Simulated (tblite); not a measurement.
# Geometry relaxation of C3H11B2NSi2

C3H11B2NSi2, SMILES BBC1=C(N([SiH3])[SiH3])C1, computed with GFN2-xTB geometry optimisation, gas phase (tblite 0.8.0).

It belongs to a series of runs on one base structure; here: H on C replaced by N(SiH3)2.

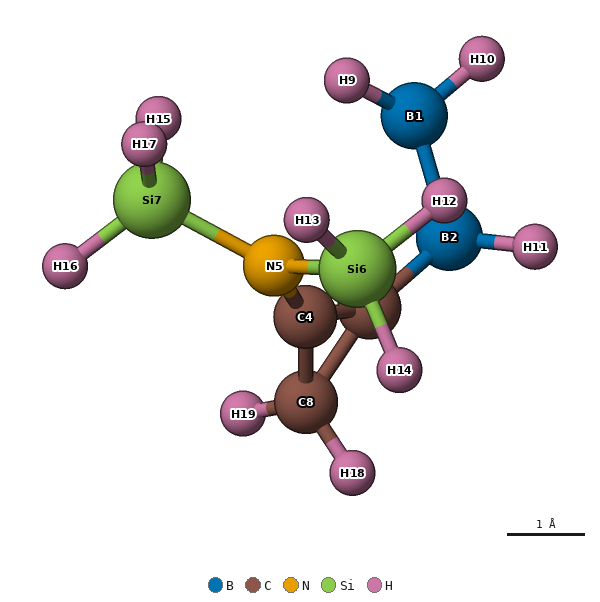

**Figure 1.** The starting structure (ball-and-stick view, seen at a tilt; atoms are numbered from 1 in the order of the input).

**Input file**
```
{"job": {"kind": "relax", "xc": "GFN2-xTB", "basis": "xTB"}, "charge": 0, "multiplicity": 1}
B      2.828600     1.242600    -0.141300
B      2.578900    -0.406800    -0.097100
C      1.199800    -0.913600    -0.622600
C     -0.140000    -0.762200    -0.556500
N     -1.165200    -0.027200     0.130700
Si    -1.584700    -0.489200     1.815400
Si    -2.008700     1.332800    -0.705800
C      0.365400    -1.777800    -1.495400
H      1.868600     1.963700    -0.186100
H      3.764200     1.634800     0.484100
H      2.893900    -0.925700     0.949400
H     -0.401800    -0.043800     2.609300
H     -2.709900     0.311700     2.264200
H     -1.713700    -1.920900     1.988800
H     -0.946700     2.317400    -1.024700
H     -2.723000     0.928900    -1.889900
H     -2.900200     2.011900     0.274000
H      0.419300    -2.858400    -1.225100
H      0.365200    -1.609000    -2.578800
```

The first line tells a small driver script what to run in tblite; the rest is the geometry in Å.

Run on 1 CPU thread, shared host.

Launched with:
```bash
OMP_NUM_THREADS=1 python <driver script> task.json out
```

**What the program printed**
```
step      E/eV     max force
  0    -565.24287    2.179
  1    -565.47752    1.393
  2    -565.62202    1.589
  3    -565.69981    0.924
  4    -565.77949    0.702
  5    -565.85571    0.706
  6    -565.90576    0.627
  7    -565.97443    0.633
  8    -566.02368    0.502
  9    -566.05664    0.338
 10    -566.07610    0.312
 11    -566.09544    0.300
 12    -566.11548    0.292
 13    -566.13356    0.247
 14    -566.14624    0.210
 15    -566.15405    0.216
 16    -566.16113    0.230
 17    -566.17056    0.221
 18    -566.18176    0.326
 19    -566.19270    0.319
 20    -566.20240    0.245
 21    -566.21287    0.259
 22    -566.22481    0.256
 23    -566.23834    0.279
 24    -566.25261    0.259
 25    -566.26607    0.316
 26    -566.27643    0.442
 27    -566.29079    0.354
 28    -566.30813    0.293
 29    -566.32780    0.383
 30    -566.34102    0.383
 31    -566.35708    0.381
 32    -566.37581    0.425
 33    -566.38660    0.280
 34    -566.39629    0.218
 35    -566.40297    0.157
 36    -566.40648    0.160
 37    -566.41309    0.237
 38    -566.41846    0.223
 39    -566.42331    0.241
 40    -566.42863    0.167
 41    -566.43405    0.182
 42    -566.43934    0.173
 43    -566.44356    0.124
 44    -566.44745    0.133
 45    -566.45007    0.128
 46    -566.45186    0.114
 47    -566.45330    0.139
 48    -566.45494    0.139
 49    -566.45860    0.137
 50    -566.46173    0.149
 51    -566.46546    0.192
 52    -566.46794    0.164
 53    -566.46996    0.116
 54    -566.47205    0.111
 55    -566.47476    0.125
 56    -566.47764    0.118
 57    -566.47951    0.115
 58    -566.48055    0.068
 59    -566.48149    0.076
 60    -566.48284    0.108
 61    -566.48456    0.101
 62    -566.48631    0.094
 63    -566.48783    0.082
 64    -566.48919    0.098
 65    -566.49057    0.105
 66    -566.49204    0.091
 67    -566.49348    0.085
 68    -566.49477    0.078
 69    -566.49582    0.068
 70    -566.49661    0.065
 71    -566.49729    0.068
 72    -566.49809    0.071
 73    -566.49956    0.109
 74    -566.50081    0.099
 75    -566.50216    0.103
 76    -566.50328    0.092
 77    -566.50440    0.096
 78    -566.50545    0.079
 79    -566.50638    0.075
 80    -566.50712    0.065
 81    -566.50797    0.076
 82    -566.50908    0.078
 83    -566.51010    0.072
 84    -566.51058    0.042
 85    -566.51079    0.033
 86    -566.51094    0.030
 87    -566.51114    0.040
 88    -566.51137    0.041
 89    -566.51157    0.036
 90    -566.51171    0.032
 91    -566.51183    0.027
 92    -566.51193    0.028
 93    -566.51201    0.019
 94    -566.51204    0.024
 95    -566.51208    0.016
 96    -566.51213    0.019
 97    -566.51220    0.020
 98    -566.51226    0.018
 99    -566.51232    0.015
100    -566.51237    0.017
101    -566.51243    0.022
102    -566.51250    0.019
103    -566.51258    0.020
104    -566.51267    0.020
105    -566.51277    0.025
106    -566.51286    0.023
107    -566.51294    0.017
108    -566.51302    0.022
109    -566.51311    0.034
110    -566.51324    0.044
111    -566.51340    0.036
112    -566.51350    0.024
113    -566.51357    0.023
114    -566.51365    0.022
115    -566.51375    0.025
116    -566.51385    0.023
117    -566.51394    0.024
118    -566.51403    0.026
119    -566.51414    0.027
120    -566.51426    0.029
121    -566.51439    0.029
122    -566.51452    0.030
123    -566.51470    0.038
124    -566.51496    0.047
125    -566.51534    0.069
126    -566.51579    0.081
127    -566.51620    0.062
128    -566.51655    0.043
129    -566.51624    0.123
130    -566.51720    0.051
131    -566.51765    0.053
132    -566.52229    0.137
133    -566.52480    0.144
134    -566.52643    0.241
135    -566.52569    0.261
136    -566.53166    0.249
137    -566.53410    0.217
138    -566.53877    0.117
139    -566.53780    0.470
140    -566.54944    0.196
141    -566.55716    0.199
142    -566.57151    0.236
143    -566.58007    0.434
144    -566.59556    0.285
145    -566.60462    0.332
146    -566.61745    0.371
147    -566.63290    0.378
148    -566.65275    0.382
149    -566.65945    0.492
150    -566.67562    0.352
151    -566.67925    0.463
152    -566.69442    0.614
153    -566.70157    0.480
154    -566.71779    0.327
155    -566.72883    0.409
156    -566.74718    0.204
157    -566.75990    0.251
158    -566.76672    0.289
159    -566.77373    0.357
160    -566.77919    0.225
161    -566.78401    0.163
162    -566.78604    0.147
163    -566.78842    0.095
164    -566.79050    0.097
165    -566.79254    0.113
166    -566.79509    0.115
167    -566.79764    0.131
168    -566.79990    0.106
169    -566.80188    0.086
170    -566.80361    0.110
171    -566.80553    0.107
172    -566.80805    0.109
173    -566.81139    0.127
174    -566.81536    0.144
175    -566.81936    0.137
176    -566.82326    0.182
177    -566.82716    0.146
178    -566.83227    0.148
179    -566.83810    0.151
180    -566.84249    0.194
181    -566.84663    0.152
182    -566.85004    0.119
183    -566.85273    0.109
184    -566.85579    0.157
185    -566.85935    0.158
186    -566.86297    0.132
187    -566.86646    0.144
188    -566.87017    0.132
189    -566.87489    0.165
190    -566.88075    0.177
191    -566.88457    0.217
192    -566.88748    0.118
193    -566.88955    0.091
194    -566.89046    0.086
195    -566.89107    0.064
196    -566.89153    0.054
197    -566.89189    0.051
198    -566.89220    0.044
199    -566.89250    0.039
200    -566.89276    0.041
201    -566.89298    0.040
202    -566.89315    0.026
203    -566.89328    0.021
204    -566.89336    0.016
205    -566.89340    0.014
206    -566.89345    0.014
207    -566.89350    0.017
208    -566.89355    0.016
209    -566.89359    0.015
210    -566.89362    0.017
211    -566.89366    0.014
212    -566.89370    0.016
213    -566.89374    0.017
214    -566.89377    0.013
215    -566.89380    0.013
216    -566.89383    0.012
217    -566.89385    0.012
218    -566.89388    0.012
219    -566.89393    0.018
220    -566.89398    0.025
221    -566.89404    0.024
222    -566.89409    0.016
223    -566.89412    0.012
224    -566.89415    0.013
225    -566.89417    0.012
226    -566.89420    0.009
227    -566.89422    0.009
```

**Trajectory as extended XYZ (Å, eV, eV/Å), 5 of the 228 frames kept, from step=0 to step=227**
```
19
Properties=species:S:1:pos:R:3:forces:R:3 step=0 energy=-565.24287
B     2.8286    1.2426   -0.1413    0.2050  -0.0300   0.9420
B     2.5789   -0.4068   -0.0971   -2.1450  -0.0390   0.3820
C     1.1998   -0.9136   -0.6226    0.1910   1.4080   0.9130
C    -0.1400   -0.7622   -0.5565    0.5730   1.1680   1.3320
N    -1.1652   -0.0272    0.1307   -0.0650  -0.6680  -0.6330
Si   -1.5847   -0.4892    1.8154    1.3660   0.6810  -0.6460
Si   -2.0087    1.3328   -0.7058    1.1340  -0.1110   1.0260
C     0.3654   -1.7778   -1.4954   -0.2960  -1.4770  -0.6460
H     1.8686    1.9637   -0.1861    0.6050  -0.3760  -0.1510
H     3.7642    1.6348    0.4841   -0.1860   0.3000  -0.5890
H     2.8939   -0.9257    0.9494    0.1180   0.1150  -0.7060
H    -0.4018   -0.0438    2.6093   -0.2530  -0.1690  -0.1250
H    -2.7099    0.3117    2.2642   -0.2170  -0.0770  -0.1530
H    -1.7137   -1.9209    1.9888   -0.1780  -0.2560  -0.1430
H    -0.9467    2.3174   -1.0247   -0.1870  -0.2390  -0.0840
H    -2.7230    0.9289   -1.8899   -0.1900  -0.2650  -0.3120
H    -2.9002    2.0119    0.2740    0.2000  -0.4120  -0.2710
H     0.4193   -2.8584   -1.2251   -0.5670   0.4870  -0.3390
H     0.3652   -1.6090   -2.5788   -0.1080  -0.0400   0.2030
19
Properties=species:S:1:pos:R:3:forces:R:3 step=57 energy=-566.47951
B     2.8775    1.2523    0.1589   -0.0240   0.0780  -0.0810
B     2.4770   -0.3289    0.1293    0.0110   0.0030   0.0330
C     1.1430   -0.7248   -0.4415   -0.0140  -0.0320  -0.0110
C    -0.1613   -0.5464   -0.4918   -0.0050  -0.0120   0.0300
N    -1.2689    0.0264    0.0872   -0.0350   0.0170  -0.0180
Si   -1.5440   -0.4934    1.7313   -0.0070   0.0050  -0.0570
Si   -2.0125    1.3242   -0.8109    0.0090  -0.0110  -0.0140
C     0.3018   -1.7245   -1.2595    0.0470   0.0040   0.0140
H     2.5675    1.9852    1.0246    0.0300  -0.0530  -0.0110
H     3.4642    1.7588   -0.7269    0.0050  -0.0040   0.0640
H     3.1595   -1.1972    0.5411    0.0070  -0.0370  -0.0540
H    -0.4149   -0.1020    2.5797   -0.0140   0.0210  -0.0060
H    -2.7940    0.1614    2.0910   -0.0220   0.0080   0.0600
H    -1.6752   -1.9527    1.7402    0.0020  -0.0070  -0.0290
H    -1.0055    2.3406   -1.1312    0.0170  -0.0190   0.0130
H    -2.5765    0.7899   -2.0560    0.0270  -0.0380   0.0250
H    -3.0523    1.8484    0.0679    0.0000  -0.0130  -0.0190
H     0.1211   -2.7356   -0.9003   -0.0050   0.0310   0.0390
H     0.3835   -1.6724   -2.3405   -0.0290   0.0610   0.0210
19
Properties=species:S:1:pos:R:3:forces:R:3 step=114 energy=-566.51365
B     2.9844    1.2445    0.2217    0.0170  -0.0020   0.0000
B     2.5582   -0.3063   -0.0572    0.0060  -0.0130   0.0140
C     1.1499   -0.6850   -0.4388    0.0060   0.0020   0.0060
C    -0.1545   -0.5149   -0.3850   -0.0090  -0.0020  -0.0100
N    -1.2631    0.0737    0.1690    0.0010  -0.0030  -0.0050
Si   -1.6416   -0.4449    1.7897    0.0080   0.0040  -0.0050
Si   -2.0236    1.2489   -0.8695   -0.0030   0.0170   0.0140
C     0.2618   -1.6809   -1.2014    0.0020  -0.0020   0.0010
H     2.9019    1.7412    1.2834   -0.0010  -0.0080  -0.0080
H     3.4295    1.9439   -0.6114   -0.0170  -0.0020   0.0100
H     3.3270   -1.1997    0.0176   -0.0050   0.0130  -0.0050
H    -0.5555   -0.0489    2.6896    0.0100  -0.0050  -0.0040
H    -2.8995    0.2181    2.1133    0.0020  -0.0020  -0.0070
H    -1.7813   -1.9047    1.7799    0.0010   0.0100   0.0070
H    -1.0637    2.3206   -1.1533   -0.0030  -0.0060   0.0070
H    -2.4065    0.5870   -2.1193   -0.0110  -0.0110  -0.0150
H    -3.1817    1.7205   -0.1203    0.0000  -0.0020  -0.0080
H     0.1066   -2.6911   -0.8318   -0.0030   0.0030  -0.0010
H     0.2418   -1.6129   -2.2838    0.0000   0.0090   0.0080
19
Properties=species:S:1:pos:R:3:forces:R:3 step=170 energy=-566.80361
B     2.7871    0.3839    1.2484   -0.0070   0.0640   0.0250
B     2.5535   -0.3236   -0.2096   -0.0170  -0.1080   0.0110
C     1.1795   -0.7512   -0.6267    0.0010   0.0350   0.0240
C    -0.1276   -0.5487   -0.5288    0.0010   0.0110  -0.0070
N    -1.1727    0.0868    0.0347    0.0030  -0.0010  -0.0220
Si   -0.9695    0.5888    1.7087   -0.0240   0.0650   0.0180
Si   -2.5519    0.5083   -0.9652    0.0030   0.0190  -0.0380
C     0.2667   -1.3927   -1.6758    0.0180   0.0430  -0.0350
H     2.9987   -0.1935    2.2527    0.0180  -0.0040  -0.0480
H     2.7722    1.5567    1.3593    0.0520   0.0030   0.0120
H     3.4086   -0.4732   -1.0100    0.0310  -0.0370   0.0300
H     0.4564    0.7496    1.9480    0.0160  -0.0480   0.0110
H    -1.6951    1.8524    1.8470   -0.0280  -0.0310  -0.0060
H    -1.5739   -0.4621    2.5352    0.0100   0.0270  -0.0090
H    -2.3962    1.9130   -1.3584   -0.0050  -0.0170  -0.0180
H    -2.5270   -0.3680   -2.1322   -0.0170  -0.0140   0.0640
H    -3.7286    0.3468   -0.1186   -0.0410  -0.0480   0.0070
H     0.0955   -2.4646   -1.6287    0.0070   0.0160   0.0000
H     0.2144   -0.9995   -2.6874   -0.0210   0.0260  -0.0190
19
Properties=species:S:1:pos:R:3:forces:R:3 step=227 energy=-566.89422
B     2.8911    0.2029    1.3374   -0.0070  -0.0040  -0.0050
B     2.5972   -0.4692   -0.1270    0.0070   0.0020  -0.0040
C     1.2160   -0.5528   -0.7019   -0.0040  -0.0010  -0.0020
C    -0.0874   -0.3171   -0.6209   -0.0020  -0.0020   0.0000
N    -1.1688    0.1656    0.0106   -0.0070   0.0040   0.0010
Si   -0.9457    0.9085    1.5928   -0.0040  -0.0010   0.0030
Si   -2.7279    0.0945   -0.8009    0.0040   0.0000   0.0020
C     0.3256   -1.0042   -1.8625    0.0070  -0.0030   0.0000
H     2.8839   -0.4182    2.3371    0.0020  -0.0030   0.0060
H     3.1788    1.3359    1.4757    0.0010   0.0050  -0.0030
H     3.4678   -0.9167   -0.7903   -0.0050   0.0010   0.0030
H     0.4861    0.9218    1.8495    0.0010  -0.0030   0.0020
H    -1.5321    2.2483    1.5065    0.0020  -0.0040  -0.0010
H    -1.6974    0.0877    2.5459    0.0030   0.0060  -0.0030
H    -2.9914    1.4054   -1.3982    0.0010   0.0050   0.0000
H    -2.6313   -0.9522   -1.8099   -0.0030  -0.0060  -0.0060
H    -3.7051   -0.2158    0.2401    0.0010  -0.0010   0.0020
H     0.0985   -2.0593   -1.9907    0.0000   0.0020   0.0010
H     0.3322   -0.4560   -2.8010    0.0000   0.0040   0.0040
```

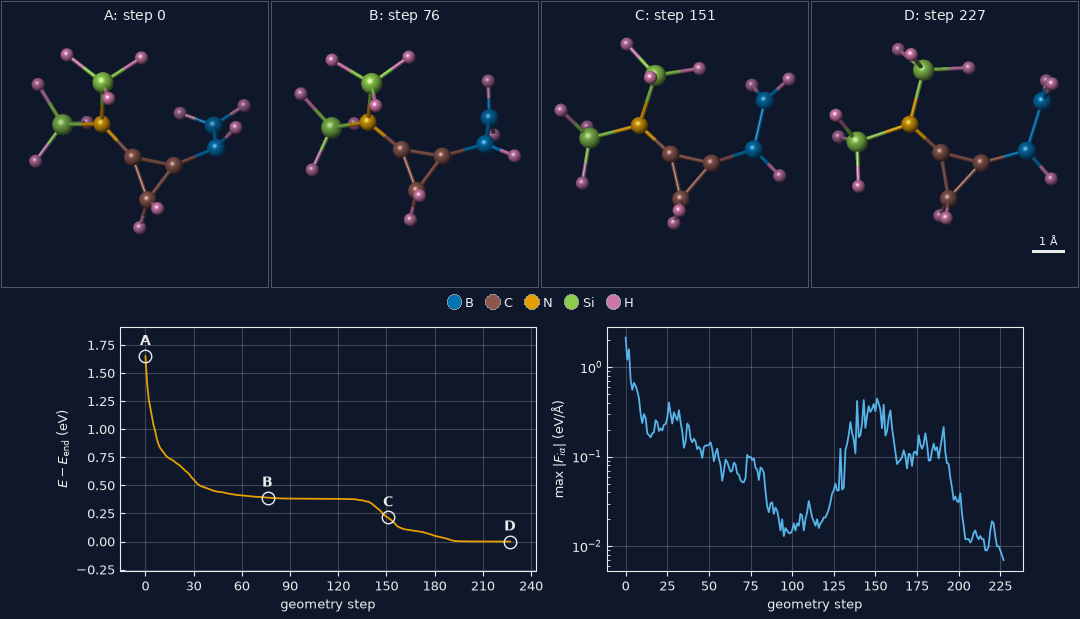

**Figure 2.** Frames of the relaxation (ball-and-stick view, seen at a tilt) above the curves, on which the letters mark them (steps are counted from 0).

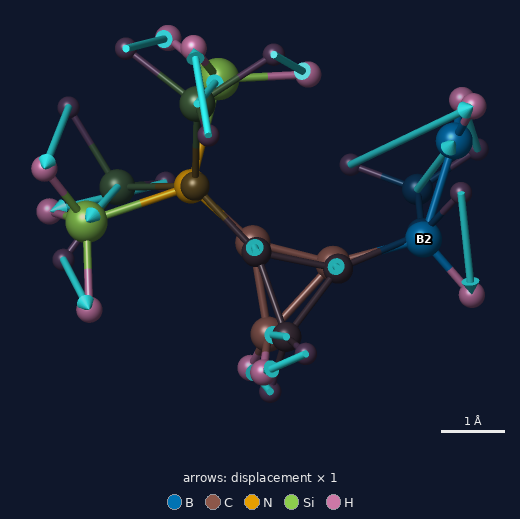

**Figure 3.** Start (faint) and end (solid) with the displacements as teal arrows, at true length (ball-and-stick view, seen at a tilt). The two geometries are laid on each other by the best rigid fit. After 227 geometry steps the energy has fallen by 1.651 eV. The largest force component goes from 2.1 to 0.007 eV/Å. The largest move after the best rigid fit is that of H9, 3.70 Å. By element the largest moves are H 3.70 Å, B 1.88 Å, Si 1.51 Å, C 0.93 Å, N 0.24 Å. Among the contacts that change: C4–N5 1.436 → 1.342 Å, B2–C3 1.560 → 1.498 Å, N5–Si7 1.806 → 1.759 Å, C3–C8 1.485 → 1.531 Å. Among the angles that change: N5–C4–C8 154.5° → 142.0°, C3–C4–N5 142.1° → 152.1°, B1–B2–H11 114.1° → 121.7°. (Atoms are counted from 1 in the order of the input.)

**Summary**

| quantity | value |
| --- | --- |
| outcome | converged |
| total energy | −566.8942 eV |
| wall time | 1.6 s |
| peak memory | 0.18 GiB |

Hardware used: one thread of Arm Neoverse V2. The machine was shared with other jobs.
